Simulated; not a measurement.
## Electronic structure of ClGaH$_{2}$O···AlH$_{3}$O in real space

Input

```
crystal:
  periodic: [false, false, false]
  atoms:
    - { symbol: Ga, position_ang: [0.0, 0.0, 0.0] }
    - { symbol: H, position_ang: [0.0, 0.0, 1.92] }
    - { symbol: Cl, position_ang: [1.9398, 0.0, -1.12] }
    - { symbol: O, position_ang: [-1.5501, 0.0, -0.895] }
    - { symbol: H, position_ang: [-2.0598, -0.8467, -0.6865] }
    - { symbol: O, position_ang: [0.4396, -1.9341, 0.659] }
    - { symbol: Al, position_ang: [-0.4235, -3.4061, 0.1525] }
    - { symbol: H, position_ang: [0.3797, -4.6756, -0.268] }
    - { symbol: H, position_ang: [-1.9832, -3.4267, 0.1292] }
    - { symbol: H, position_ang: [0.2219, -0.9762, 1.8157] }
basis:
  gaussian: { orbitals: def2-SVP }
hamiltonian:
  xc: hf
relax:
  f_tol: 0.15
  max_steps: 25
  restrain:
    - { distance: [0, 5], at: 2.99, k: 30.0 }
    - { distance: [9, 1], at: 1.86, k: 30.0 }
    - { distance: [0, 1], at: 1.57, k: 30.0 }
    - { distance: [9, 5], at: 1.01, k: 30.0 }
output:
  orbitals: {}
```

Run with:

```sh
dft run input.yaml --threads 2 --pin off --max-ram 3072MiB --backend cpu --events-out ev --progress --plain --runs-dir out
```

The fields are those of the run's last geometry, not of the input's.

Not at a stationary point (largest force 1.7 eV/Å).

The calculation used RHF/def2-SVP.

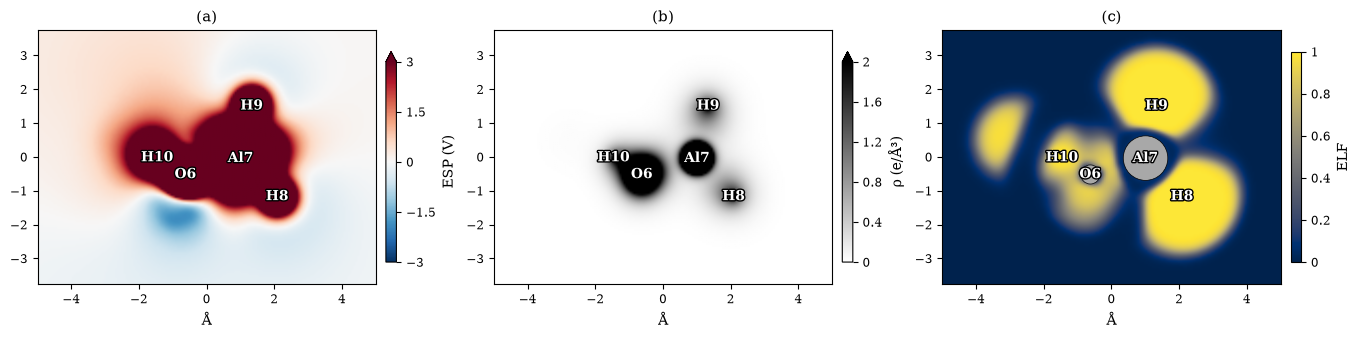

Figure 1. (a) molecular electrostatic potential; (b) total electron density; (c) ELF on the plane of atoms H8, Al7 and H9. Grey discs cover the atomic cores in the ELF map.

### Interpret the plot.

- The section cuts through O, Al and H sites.
- Al–O (1.70 Å): ρ at the midpoint is about 0.82 e/Å³; the ELF peaks at about 0.85 in the valence shell of O, 0.6 Å from its nucleus, and is about 0.35 at the midpoint.
- O–H (0.97 Å): ρ at the midpoint is about 3.6 e/Å³; the ELF climbs to about 1 towards the hydrogen, as it does in any bond to H: an ordinary covalent bond to hydrogen.
- Al–H (1.57 Å): the density is about 0.56 e/Å³ at the midpoint; the ELF climbs to about 1 towards the hydrogen.
- The ELF also peaks beside O6, away from the bonds: lone-pair regions.
- Outside the dense part of the complex the potential is most negative (−1.9 V) near O6.

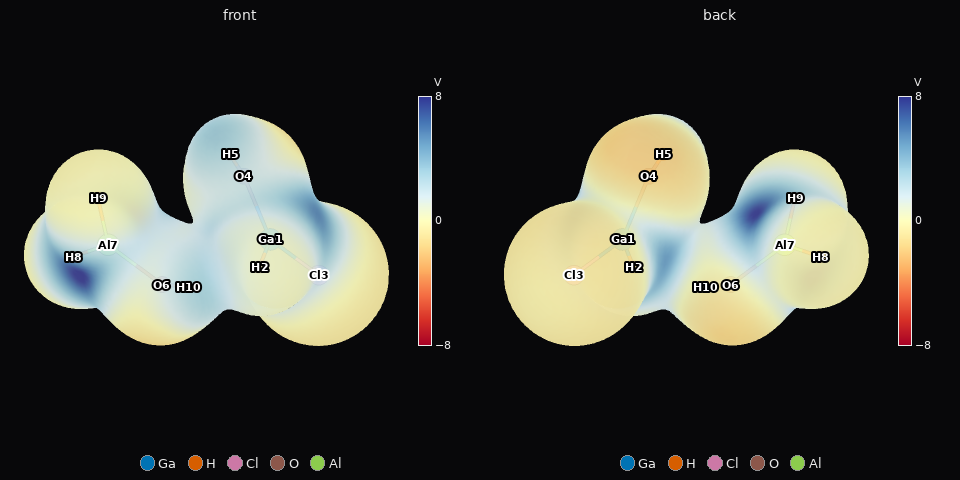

Figure 2. The electrostatic potential painted on the density surface at 0.004 e/bohr³, seen from the front and from behind; the colour scale runs from red (negative) to blue (positive).

### Describe the electrostatic potential map.

The most negative region (about −2.0 V) lies over O4, the most positive (about +7.3 V) over Al7. O4 is a likely acceptor of a hydrogen bond.

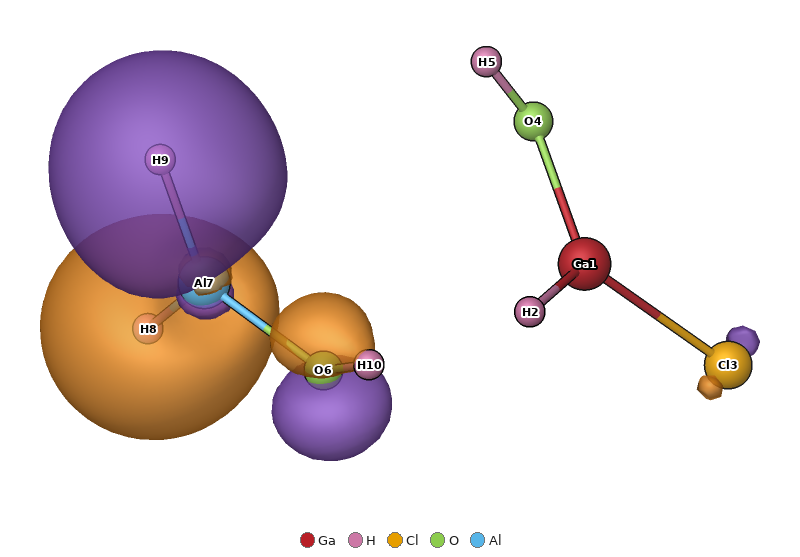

Figure 3. The HOMO at ±0.1 Å⁻³ᐟ² (orange and purple are the two phases), seen across its widest extent.

### Describe this orbital and give its energy.

It lies mainly on Al7 (about 30 %), H9 (about 30 %), H8 (about 25 %) and O6 (about 5 %). Its energy is −11.85 eV.

A run of the calculation behind this (10 atoms in its input) took 41 s of wall time on 2 threads of Arm Neoverse V1, with a peak memory of 0.31 GiB. The host was shared, and the program was a development build.
